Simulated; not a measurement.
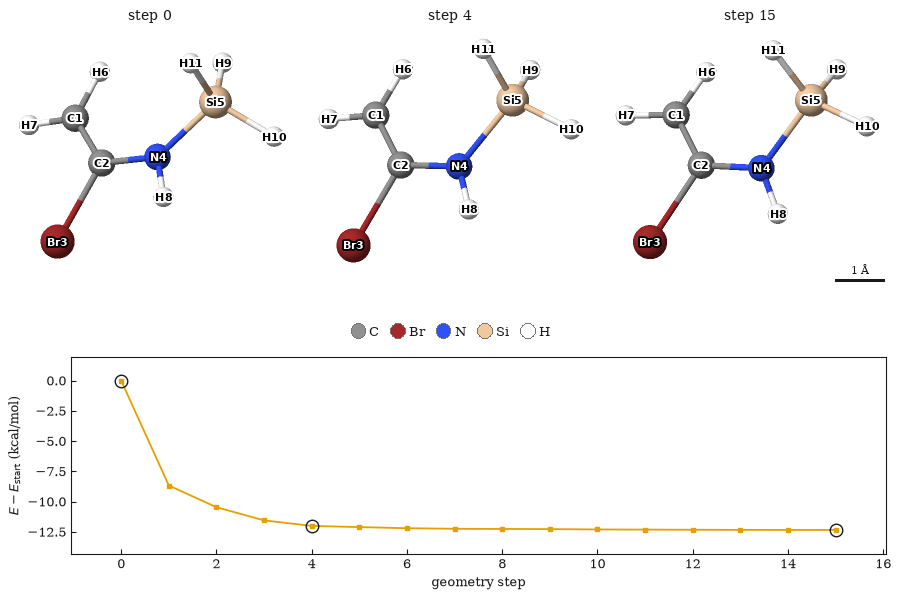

Frames of a relaxation of C$_{2}$H$_{6}$BrNSi (coarse preliminary run), marked on the history of the run. A ball-and-stick model, seen at a tilt.

The start comes from a force field.

The calculation used RKS PBE-D4/def2-SVP.

Input file:
```yaml
crystal:
  periodic: [false, false, false]
  atoms:
    - {symbol: C, position_ang: [-0.003400, 1.420700, 1.095600]}
    - {symbol: C, position_ang: [-0.230800, 0.135900, 1.116000]}
    - {symbol: Br, position_ang: [-0.593800, -0.694100, 2.757800]}
    - {symbol: N, position_ang: [-0.125300, -0.722600, 0.054700]}
    - {symbol: Si, position_ang: [0.213300, -0.665100, -1.581100]}
    - {symbol: H, position_ang: [0.134300, 2.012600, 0.156800]}
    - {symbol: H, position_ang: [-0.070000, 2.067800, 1.990800]}
    - {symbol: H, position_ang: [-0.239100, -1.672400, 0.382600]}
    - {symbol: H, position_ang: [-0.258800, 0.641900, -2.090000]}
    - {symbol: H, position_ang: [-0.433400, -1.806400, -2.210200]}
    - {symbol: H, position_ang: [1.672200, -0.775300, -1.652300]}
basis:
  gaussian: {orbitals: def2-SVP}
hamiltonian: {xc: pbe, dispersion: d4}
relax: {f_tol: 0.03, max_steps: 200}
```

Run as
```bash
dft run in.yaml --threads 4 --pin off --events-out ev --progress --plain --max-ram 10444MiB
```

**What happens along the run?**

The largest move after the best rigid fit is that of H8, 0.64 Å. Largest moves by element: H 0.64 Å, N 0.26 Å, Br 0.17 Å, C 0.12 Å, Si 0.10 Å. Among the contacts that change: N4–Si5 1.671 → 1.769 Å, C2–Br3 1.875 → 1.926 Å, C1–C2 1.305 → 1.351 Å, Si5–H10 1.455 → 1.500 Å. Bond angles that change, for instance: C2–N4–Si5 138.8° → 124.5°, Si5–N4–H8 111.9° → 119.9°, H6–C1–H7 112.1° → 118.5°. Among other motions, groups turn about N4–Si5 by about 40°, C2–N4 by about 20°. Over 15 geometry steps the energy falls by 12.3 kcal/mol. Largest force component: 4 eV/Å at the start, 0.026 eV/Å at the end. The forces were under the threshold at step 7 (counted from 0), but the run went on from there. From step 0 to 4: H11 moves most (0.43 Å), energy −12.0 kcal/mol. From step 4 to 15: H8 moves most (0.37 Å), energy −0.33 kcal/mol.

| step | E − E(0), kcal/mol | largest force component, eV/Å |
| --- | --- | --- |
| 0 | 0.00 | 4.0245 |
| 1 | -8.67 | 1.2920 |
| 2 | -10.46 | 0.5656 |
| 3 | -11.55 | 0.1279 |
| 4 | -12.01 | 0.1670 |
| 5 | -12.11 | 0.2281 |
| 6 | -12.20 | 0.0825 |
| 7 | -12.25 | 0.0261 |
| 8 | -12.26 | 0.0953 |
| 9 | -12.27 | 0.0977 |
| 10 | -12.30 | 0.0220 |
| 11 | -12.31 | 0.1181 |
| 12 | -12.33 | 0.0806 |
| 13 | -12.34 | 0.0461 |
| 14 | -12.34 | 0.0326 |
| 15 | -12.34 | 0.0263 |

The run behind this (11 atoms in its input) needed 27 s of wall time on 4 threads of Arm Neoverse V1. The host was shared, and the program was a development build.
